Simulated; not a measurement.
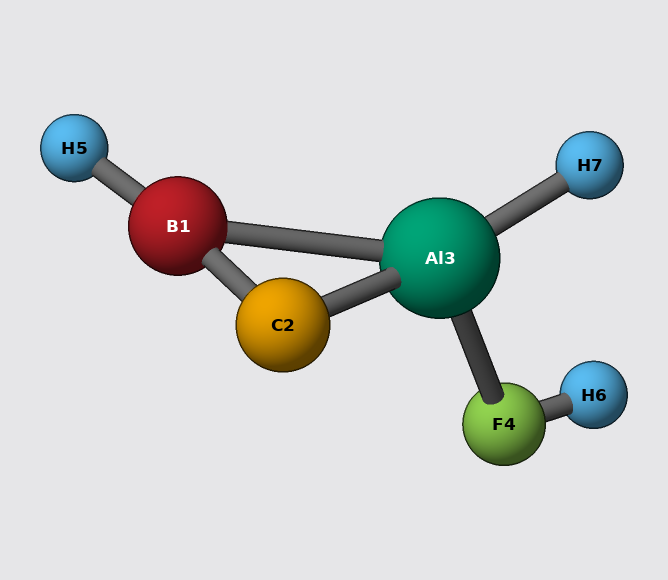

The questions are on Mulliken charges. The geometry was computed by an optimisation with PBE-D4/def2-SVP. No frequency run is at hand to confirm it as a minimum. Level of theory: RKS PBE-D4/def2-SVP.

Give the Mulliken charges atom by atom.

| atom | value (e) |
| --- | --- |
| B1 | −0.32 |
| C2 | −0.11 |
| Al3 | 0.35 |
| F4 | −0.11 |
| H5 | 0.06 |
| H6 | 0.28 |
| H7 | −0.14 |

Mulliken values depend strongly on the basis set and can even reverse the polarity of a bond.

Run time: the run behind this (7 atoms in its input) took 23 s of wall time on 2 threads of Arm Neoverse V2. The host was shared, and the program was a development build.
